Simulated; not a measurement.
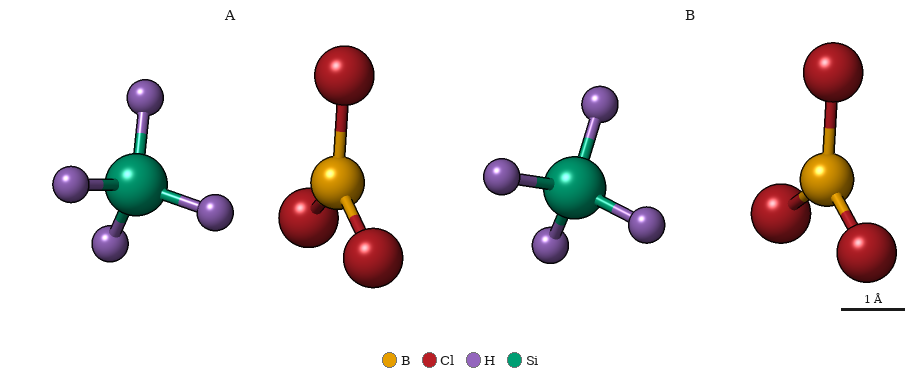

Two geometries of BSiH$_{4}$Cl$_{3}$, drawn at one scale. One is the start of a relaxation, the other its converged end. The picture is a ball-and-stick view, seen face on.

The calculation used an electronic-structure code, UKS PBE/def2-SVP. (collinear spin; force threshold 0.03 eV/Å; at most 50 steps)

Question: Which geometry has the lower energy?

Answer: Structure B is the relaxed one. The run was meant to prepare an end point of a later path (reaction) calculation, from a guessed geometry; whether the relaxed structure still is that end point isn't judged here. Over 9 accepted moves (11 points after the start) the energy falls by 5.15 kcal/mol. Largest force component: 1.2 eV/Å at the start, 0.014 eV/Å at the end. The line search rejected the trial steps at points 7, 10 of the run, counted from 0. The forces were under the threshold at step 6 (counted from 0), but the run went on from there. A Cl atom moves most after the best rigid fit: 0.57 Å. Largest moves by element: Cl 0.57 Å, H 0.56 Å, B 0.48 Å, Si 0.35 Å. Among the contacts that change: B–Cl 1.823 → 1.753 Å, H–Si 1.454 → 1.503 Å, H–Si 1.510 → 1.503 Å.

Limits of the set-up: the start holds two separate molecules, 2.3 Å apart at their closest, whose relative position is a soft coordinate and is computed without a dispersion correction.

Time and hardware: the PBE/def2-SVP relaxation behind this (9 atoms in its input) took 37 s of wall time on 4 threads of Arm Neoverse N1, with a peak memory of 0.19 GiB. The command was `dft run input.yaml --threads 4 --pin off --max-ram 5120MiB --backend cpu --events-out ev --progress --plain --runs-dir out`. The host was shared, and the program was a development build.
